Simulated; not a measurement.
# Density of states of amorphous 92HfO₂-8Y₂O₃ (mol %) by PBEsol, PBE, r²SCAN and HSE06

Amorphous 92HfO₂-8Y₂O₃ (mol %). The cell has 79 atoms. It was melted and quenched with a classical force field, with Zr and Er in place of Hf and Y, then relaxed with PBE. The same atoms were then run with PBEsol, PBE, r²SCAN and HSE06, each at the Γ point alone. Each curve has its zero at its own highest filled level.

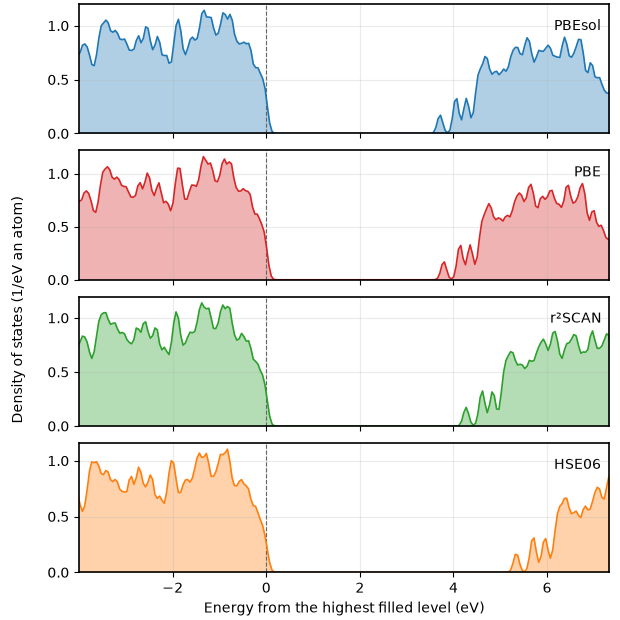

| functional | gap (eV) |
| --- | --- |
| PBEsol | 3.71 |
| PBE | 3.79 |
| r²SCAN | 4.27 |
| HSE06 | 5.34 |

From PBEsol to HSE06 the gap grows by 1.63 eV, from 3.71 to 5.34 eV. Spin–orbit coupling is left out.

Values given without a source come from calculations.

What the underlying runs cost (SCF and DOS, Y4Hf23O52, 79 atoms, k-mesh 1×1×1), all on 4 threads of Arm Neoverse N1, shared host:

| level | cutoff | wall time |
| --- | --- | --- |
| PBE | 420 eV | 55 s |
| HSE06 | 420 eV | 17 min |
| r2SCAN | 500 eV | 1.7 min |
| PBEsol | 420 eV | 55 s |
